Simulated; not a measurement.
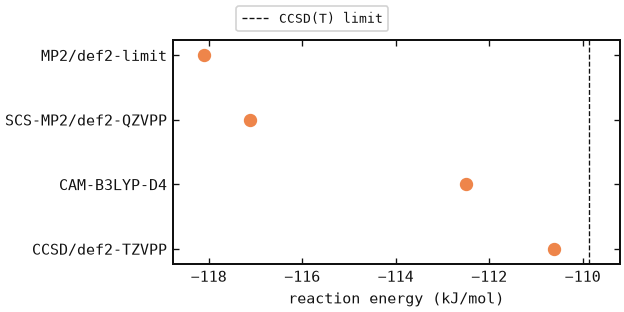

Electronic reaction energy of CH₆B₂ClNO (CB(N)B(O)Cl) + HCl (Cl) → CH₅BClN (CB(N)Cl) + BH₂OCl (OBCl) (SMILES in brackets) at several levels (functionals in def2-TZVPP unless a basis is named), isolated molecules at PBE0-D4 triple-zeta geometries, minima by their frequencies, no zero-point or thermal terms. The line is frozen-core CCSD(T) at the basis limit (MP2 extrapolated from triple and quadruple zeta, plus CCSD(T) less MP2 in a smaller set). The distance of SCS-MP2/def2-QZVPP and CCSD/def2-TZVPP to the limit includes basis error.

### Which level comes closest to the line (CCSD(T) limit), and which misses most?

Closest CCSD/def2-TZVPP (−110.6 kJ/mol), against −109.9 kJ/mol; farthest MP2/def2-limit (−118.1 kJ/mol).

### Give the values.

```csv
level,kJ/mol,less CCSD(T) limit
MP2/def2-limit,−118.1,−8.2
SCS-MP2/def2-QZVPP,−117.1,−7.2
CAM-B3LYP-D4,−112.5,−2.6
CCSD/def2-TZVPP,−110.6,−0.8
CCSD(T) limit,−109.9,0.0
```

Note: one conformer of each flexible molecule.
